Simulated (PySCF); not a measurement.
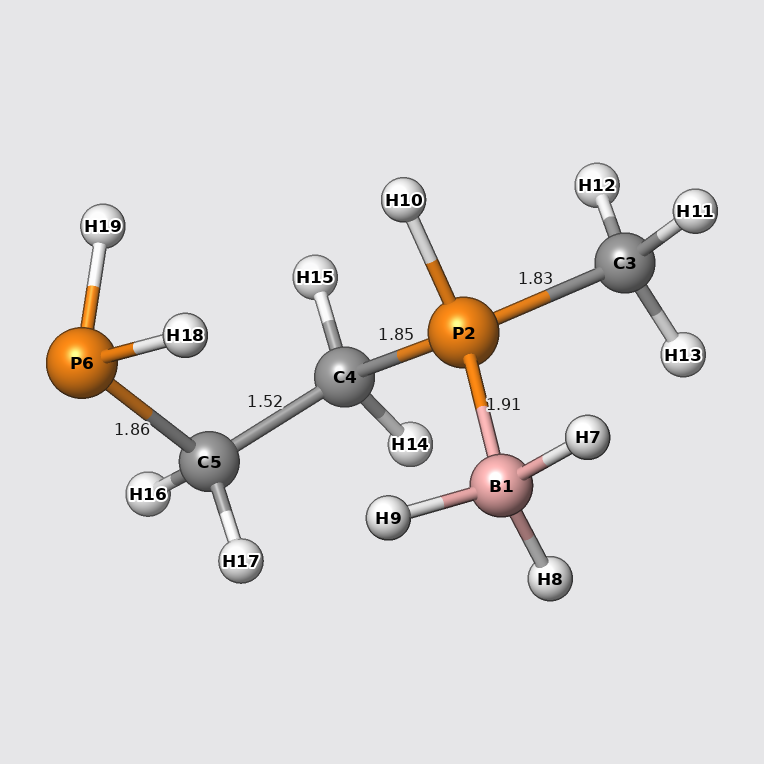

The numbers beside the sticks are distances in Å. Sticks don't show bond order. The geometry was computed by an optimisation with GFN2-xTB. No frequency run is at hand to confirm it as a minimum.

**Which of the marked bonds are single, double, triple or aromatic?**

B1–P2 single; P2–C3 single; P2–C4 single; C4–C5 single; C5–P6 single. This is one Lewis structure.

**Write the SMILES.**

[BH3-][P@@H+](C)CCP

The TDDFT CAM-B3LYP/def2-SVPD run behind this (19 atoms in its input) needed 64 s of wall time on one thread of Arm Neoverse V1, with a peak memory of 1 GiB. The host was shared with other jobs, which can slow a run.
